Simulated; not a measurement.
# Electron bands of 1T-HfO₂ monolayer

1T-HfO₂ monolayer; a = 3.242 Å in the plane. The plot shows bands taken from a PBE calculation by the program (a plane-wave cutoff of 420 eV and 18 × 18 × 1 k-points). Zero is the top of the valence band.

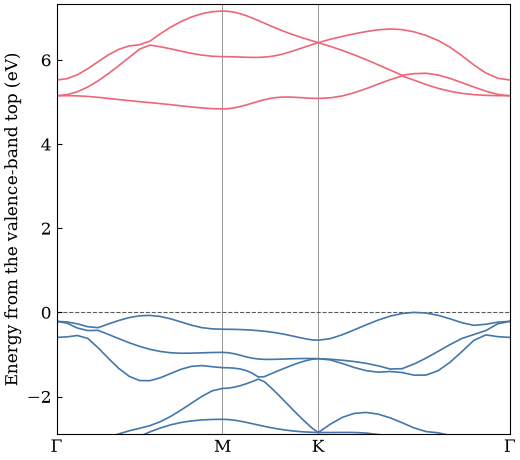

## Exercises

1. Where on the path does the valence band peak?
2. Where does the lowest empty state lie?
3. Is the gap on this path direct, and how large is it?

## Answers

1. Between K and Γ (about 50 % of the way from K).
2. At M.
3. Indirect, 4.84 eV; the smallest vertical gap is 5.06 eV.

Gaps from PBE tend to fall short of measured ones, often by a third or more. Spin–orbit coupling is left out.

Run time: 41 s on 2 threads of AMD EPYC 7R43 (Zen 3), shared host (SCF, bands and DOS, PBE-D3(BJ), HfO2, 3 atoms, k-mesh 18×18×1, cutoff 420 eV).
